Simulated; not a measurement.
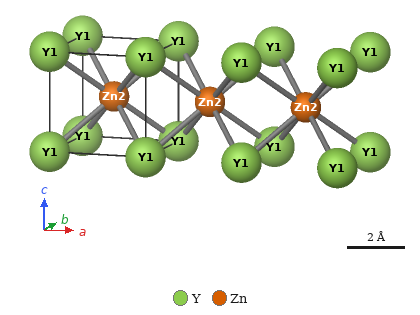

Figure 1. The input geometry (ball-and-stick view of the cell of the calculation, repeated 3 × 1 × 1, seen slightly off an axis; atoms are numbered from 1 in the order of the input). An atom can appear more than once, as a periodic image. Near neighbours in the periodic cell (some may lie outside the picture): Y has 8 Zn at 3.10 Å; Zn has 8 Y at 3.10 Å.

# YZn: single-point calculation

YZn (Pm-3m, 2 atoms in the cell), computed with DFT, r2SCAN, plane waves, PAW, no spin polarisation.

The structure was built on a prototype by a generator; it need not be a known phase. Figures and captions count atoms from 1; the log counts them from 0 in places.

Input
```yaml
crystal:
  lattice:
    - [3.57699841, 0.0, 0.0]
    - [0.0, 3.57699841, 0.0]
    - [0.0, 0.0, 3.57699841]
  atoms:
    - { symbol: "Y", position: [0.0, 0.0, 0.0] }
    - { symbol: Zn, position: [0.5, 0.5, 0.5] }
basis:
  ecutwfc: 500
  ecutrho_ratio: 4
  precision: f64
kpoints:
  mp_grid: { grid: [10, 10, 10] }
hamiltonian:
  xc: r2scan
scf:
  occupations: { method: gaussian, width: 0.05 }
  eigensolver: { kind: davidson }
  n_extra_bands: 16
output:
  forces: true
  stress: true
  write_density: true
  write_potential: true
  elf: true
  volumetric_format: npy
```

Hardware: 4 threads of Arm Neoverse V1, 24 GiB of memory available, shared host.

Launched with:
```bash
dft run input.yaml --threads 4 --pin off --max-ram 9216MiB --backend cpu --events-out ev --progress --plain --runs-dir out
```

Output
```
scf.n_extra_bands = 16 over 12 filled bands (N_el = 23.0): the run solves 28 bands
Engine: dft, aarch64-unknown-linux-gnu
Pseudopotentials: kind: paw
Pseudopotential: Y, paw, valence charge 11, recommended cutoff 500 eV (meta_gga), Y.paw
Pseudopotential: Zn, paw, valence charge 12, recommended cutoff 500 eV (meta_gga), Zn.paw
Functional definition: r2SCAN
  parameter k0 = 0.174
  parameter k1 = 0.065
  parameter a1 = 4.9479
  exchange = r2scan_x(k0 = k0, k1 = k1, a1 = a1)
  correlation = r2scan_c
Crystal: 2 atoms, lattice volume = 45.767 Å³
Basis set: ecut = 500 eV, 1189 PW (Γ), exchange–correlation on 108×108×108 points (64 copies of the dense FFT grid, shifted against one another)
Bands: 28, of which v1, the nominal top of the filled ones, is band 12 counted from 1 (11 counted from 0)
Symmetry: 48 space group operations
Space group: Pm-3m (ITA 221), of the structure as read, at distance tolerance 3.6e-5 Å
k-points: 56 of 1000
Non-local potential: Y, projectors of the file, l = 0: 3, l = 1: 2, l = 2: 2, l = 3: 1
Non-local potential: Zn, projectors of the file, l = 0: 2, l = 1: 2, l = 2: 3, l = 3: 1
PAW form: soft (Blöchl's): semilocal exchange-correlation on the pseudo side does not see the compensation charge
PAW frozen core: Y, regenerated for the run's functional (the file was generated under x = pbe(κ = 0.804, μ = 0.2195149727645171), c = pbe(β = 0.06672455060314922))
PAW frozen core: Zn, regenerated for the run's functional (the file was generated under x = pbe(κ = 0.804, μ = 0.2195149727645171), c = pbe(β = 0.06672455060314922))
PAW one-centre angular grid: Y, 590 points (default); XC on 160 Gauss nodes
PAW one-centre angular grid: Zn, 590 points (default); XC on 261 of its mesh's 2673 points in the sphere
Initial density: superposition of atomic densities (neutral atoms: chi_scale 0, normalization atom), corrected by the library's trained network
Initial wavefunctions: pseudopotential atomic-orbital guess
Functional: x = r2scan, c = r2scan; τ floored in thin density (d = 2e-4 eV/Å³)
SCF iter   1: F=—  HF=-7186.171080 eV  |F-HF|=—  |Δ(HF+E_count)|=         —  Δρ=1.32e-2  dr2=7.14e-2  dr2_τ=3.65e-3  ethr=1.77e-3  ⟨swp⟩=9.9  Hψ=8027  notcnv=0
preconditioner: auto → none  [metal: Δε(μ)=0.013 eV  Ē_g=22.433 eV  σ=0.050 eV  W_gap=0.14  n_scr=6 (ndim 8)  ℏωp=25.2 eV  f_vac=0.000  D(μ)=3.06/eV (n_scr^D=26)  sad-step TF]
SCF iter   2: F=—  HF=-7186.191171 eV  |F-HF|=—  |Δ(HF+E_count)|=   2.01e-2  Δρ=4.13e-3  dr2=1.34e-2  dr2_τ=3.66e-4  ethr=3.11e-4  ⟨swp⟩=3.9  Hψ=4062  notcnv=0  defer=13
iter 3 solved again at ethr=3.74e-6 eV; its pass at ethr=5.84e-5 eV (dr2=8.60e-4 eV) is discarded
SCF iter   3: F=—  HF=-7186.185023 eV  |F-HF|=—  |Δ(HF+E_count)|=   6.15e-3  Δρ=1.84e-3  dr2=8.69e-4  dr2_τ=3.38e-4  ethr=3.74e-6  ⟨swp⟩=2.0  Hψ=5710  notcnv=0  defer=1
SCF iter   4: F=—  HF=-7186.185202 eV  |F-HF|=—  |Δ(HF+E_count)|=   1.79e-4  Δρ=7.25e-4  dr2=1.14e-4  dr2_τ=1.14e-5  ethr=3.74e-6  ⟨swp⟩=2.0  Hψ=2234  notcnv=0
SCF iter   5: F=—  HF=-7186.185268 eV  |F-HF|=—  |Δ(HF+E_count)|=   6.60e-5  Δρ=1.12e-4  dr2=3.48e-6  dr2_τ=2.46e-7  ethr=4.97e-7  ⟨swp⟩=3.0  Hψ=2330  notcnv=0
SCF iter   6: F=—  HF=-7186.185274 eV  |F-HF|=—  |Δ(HF+E_count)|=   5.58e-6  Δρ=1.77e-5  dr2=1.32e-7  dr2_τ=3.31e-8  ethr=1.51e-8  ⟨swp⟩=4.0  Hψ=2839  notcnv=0  defer=1
SCF iter   7: F=-7186.185274 eV  HF=-7186.185274 eV  |F-HF|=4.94e-9  |Δ(HF+E_count)|=   5.33e-8  Δρ=4.39e-6  dr2=9.21e-9  dr2_τ=6.67e-10  ethr=5.75e-10  ⟨swp⟩=3.0  Hψ=2368  notcnv=0  defer=1
the search or the solves at the SCF's close seem to have found levels that the self-consistency loop had missed (the run counts 1). By its estimate they hold under 1e-12 electrons; where the run keeps them, the occupations were computed again with them
SCF 1 converged in 7 iterations: F = -7186.185274 eV  dr2 = 9.21e-9
  Residual-converged pass: ⟨swp⟩=6.0  Hψ=4458  notcnv=0  max |occ|·‖R‖ = 9.9e-9 eV (tolerance 1.0e-8 eV)  dr2=9.51e-9  dr2_τ=8.57e-10  dr2_onsite=6.49e-9  max |Δocc| = 1.9e-10
  greatest PAW one-centre occupation: 0.996 electrons in one spin orbital (limit 2), on the Y atom at site 0 (counted from 0), in its partial waves of l = 0
```

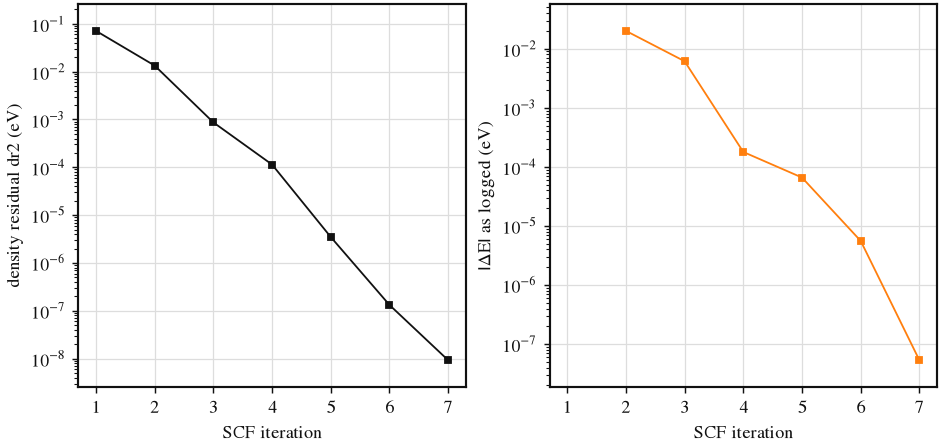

Figure 2. Convergence of the self-consistent field: density residual dr2 and size of the energy change against the SCF iteration. The residual falls at every step.

```
SCF converged after 7 iterations
Free energy (F): -7186.185274 eV
Harris-Foulkes:  -7186.185274 eV  (|F-HF|=4.94e-9)
Internal energy: -7186.181486 eV  (E = F + TS)
E sigma→0 (E₀):  -7186.183380 eV
Entropy (-TS):   -0.003788 eV (-1.894 meV/atom)
Fermi energy:    10.333098 eV
--- Per-component energies (eV) ---
  E_band       = -77.793545
  E_kinetic    = 434.821688
  E_local      = -2265.081895  (includes V_loc(G=0)·N_el)
  E_nonlocal   = 660.763603
  E_hartree    = 901.557864
  E_xc         = -292.830880
  E_vxc        = -277.259672  (∫ρ·V_xc dr)
  E_paw        = -4685.540511  (= ΣΔE_a)
  E_vpaw       = -449.615078  (= ΣTr[D̂ρ^β])
  E_aug_tail   = -0.000045  (compensation charges beyond the density's cutoff)
  E_vtau       = 15.463381  (kinetic-family band-sum trace: ∫τ·v_τ [+ j·A + Jᵃ·Aᵃ] dr)
  E_ewald      = -1939.534738
  E_core_change = -0.336572  (= ΣΔE_core)
  E_smearing   = -0.003788  (= −TS)
  E_closure    = -0.000000  (closes the sum)
  Σ components = -7186.185274   (vs F -7186.185274, Δ=0.00e0)
--- Forces (eV/Å), atoms counted from 1 ---
  atom   1  Y     -0.00000000     0.00000000     0.00000000
  atom   2  Zn    -0.00000000    -0.00000000     0.00000000
  max |Σ_I F_I| component: 8.41e-30 eV/Å
--- Stress (GPa, compression-positive) ---
       -0.633289       0.000000       0.000000
       -0.000000      -0.633289       0.000000
        0.000000       0.000000      -0.633289
  P = ⅓ Tr σ = -0.6333 GPa (-6.333 kbar)
--- Band table (eV; the first three rows and the last of 56) ---
  k-point 0: bands = ["-34.0527", "-13.2394", "-13.2394", "-13.2394", "2.9299", "3.0159", "3.0159", "3.2359", "3.2359", "3.2359", "10.4186", "10.4186", "14.8437", "14.8437", "14.8437", "15.1891", "15.1891", "15.1891", "20.1078", "22.7363", "22.7363", "25.0707", "25.0707", "25.0707", "31.1230", "31.1230", "31.1230", "32.2182"]
  k-point 1: bands = ["-34.0504", "-13.2730", "-13.2365", "-13.2365", "3.0223", "3.0300", "3.0878", "3.2325", "3.2325", "3.2379", "10.3577", "10.4604", "13.9708", "13.9708", "14.7562", "14.8557", "16.1623", "16.1623", "20.6153", "21.8268", "23.1563", "25.2514", "25.2514", "26.0548", "29.6017", "29.6017", "29.9571", "31.1297"]
  k-point 2: bands = ["-34.0443", "-13.3598", "-13.2289", "-13.2289", "3.0393", "3.0768", "3.2235", "3.2235", "3.2430", "3.5367", "9.9485", "10.5761", "13.1001", "13.1001", "14.3266", "14.8875", "17.3521", "17.3521", "20.4698", "21.1647", "24.6930", "25.3669", "25.3669", "27.5520", "27.6967", "28.4260", "28.4260", "29.8972"]
  k-point 55: bands = ["-33.9823", "-13.4797", "-13.4797", "-13.4797", "3.1302", "3.1302", "3.1302", "3.3686", "3.3686", "8.3177", "8.3177", "8.3177", "9.9089", "15.7616", "15.7616", "15.7616", "16.2743", "16.2743", "20.2681", "20.2681", "20.2681", "21.2260", "32.2166", "32.2166", "32.2166", "33.3968", "33.3968", "33.3968"]
```

File rho_z.tsv
```
# z_ang	rho[e/angstrom^3]
# format = dft-planar-average/11
# lattice	3.576998410	0.000000000	0.000000000
# lattice	0.000000000	3.576998410	0.000000000
# lattice	0.000000000	0.000000000	3.576998410
# sites	2
# site	39	0.000000000	0.000000000	0.000000000
# site	30	1.788499205	1.788499205	1.788499205
0.000000	6.173615e-1
0.132481	6.055883e-1
0.264963	5.657575e-1
0.397444	4.940785e-1
0.529926	4.013549e-1
0.662407	3.112327e-1
0.794889	2.450116e-1
0.927370	2.131066e-1
1.059851	2.166151e-1
1.192333	2.582956e-1
1.324814	3.643974e-1
1.457296	5.916581e-1
1.589777	9.489666e-1
1.722258	1.259561e0
1.854740	1.259561e0
1.987221	9.489666e-1
2.119703	5.916581e-1
2.252184	3.643974e-1
2.384666	2.582956e-1
2.517147	2.166151e-1
2.649628	2.131066e-1
2.782110	2.450116e-1
2.914591	3.112327e-1
3.047073	4.013549e-1
3.179554	4.940785e-1
3.312036	5.657575e-1
3.444517	6.055883e-1
```

File v_z.tsv
```
# z_ang	v_es[eV]	v_tot[eV]
# format = dft-planar-average/11
# xc	r2scan
# density_cutoff_ev	2000
# datasets	Y=:simpson_from_first_knot:soft:shift=0	Zn=:simpson_from_first_knot:soft:shift=0
# lattice	3.576998410	0.000000000	0.000000000
# lattice	0.000000000	3.576998410	0.000000000
# lattice	0.000000000	0.000000000	3.576998410
# sites	2
# site	39	0.000000000	0.000000000	0.000000000
# site	30	1.788499205	1.788499205	1.788499205
0.000000	-1.287879e0	-1.343092e1
0.132481	-1.011696e0	-1.307867e1
0.264963	-2.012794e-1	-1.203739e1
0.397444	1.087892e0	-1.031997e1
0.529926	2.738954e0	-8.212620e0
0.662407	4.567275e0	-5.923612e0
0.794889	6.249722e0	-3.841690e0
0.927370	7.238066e0	-2.522407e0
1.059851	7.347729e0	-2.379515e0
1.192333	6.928800e0	-3.199149e0
1.324814	6.329669e0	-4.352073e0
1.457296	5.704588e0	-5.494798e0
1.589777	5.189500e0	-6.442132e0
1.722258	4.904251e0	-6.967954e0
1.854740	4.904251e0	-6.967954e0
1.987221	5.189500e0	-6.442132e0
2.119703	5.704588e0	-5.494798e0
2.252184	6.329669e0	-4.352073e0
2.384666	6.928800e0	-3.199149e0
2.517147	7.347729e0	-2.379515e0
2.649628	7.238066e0	-2.522407e0
2.782110	6.249722e0	-3.841690e0
2.914591	4.567275e0	-5.923612e0
3.047073	2.738954e0	-8.212620e0
3.179554	1.087892e0	-1.031997e1
3.312036	-2.012794e-1	-1.203739e1
3.444517	-1.011696e0	-1.307867e1
```

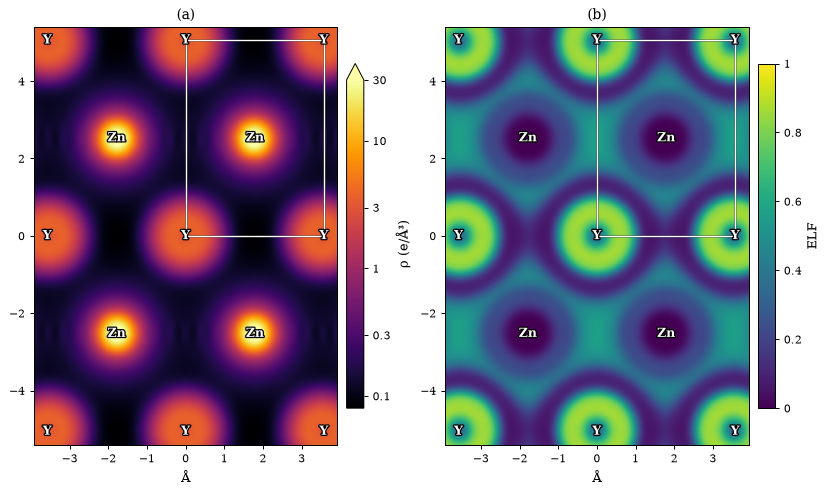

Figure 3. (a) valence pseudo-density; (b) ELF on the (101) plane of the conventional cell. Y–Zn (3.10 Å): ρ at the midpoint is about 0.14 e/Å³; the ELF is about 0.20 at the midpoint (no shared electron pair). Away from the nuclei the density in this plane falls to 0.08 e/Å³ at its lowest. The strong features right at Y lie inside the PAW spheres (semicore, d or f shells) and say nothing about bonding. The fields are those of the smooth PAW valence density.

Key numbers

| quantity | value |
| --- | --- |
| outcome | converged |
| space group (tolerance 0.01 Å) | Pm-3m (221) |
| electrons treated | 23 |
| free energy | −7186.1853 eV |
| Fermi energy | 10.333 eV |
| pressure | −0.63 GPa |
| largest force (length of the vector) | under 0.001 eV/Å |
| wall time | 3.8 s (CPU time 14 s) |
| peak memory | 0.46 GiB |

Remarks

Settings chosen away from the usual ones: scf.eigensolver.kind = "davidson", basis.precision = "f64", scf.n_extra_bands = 16.
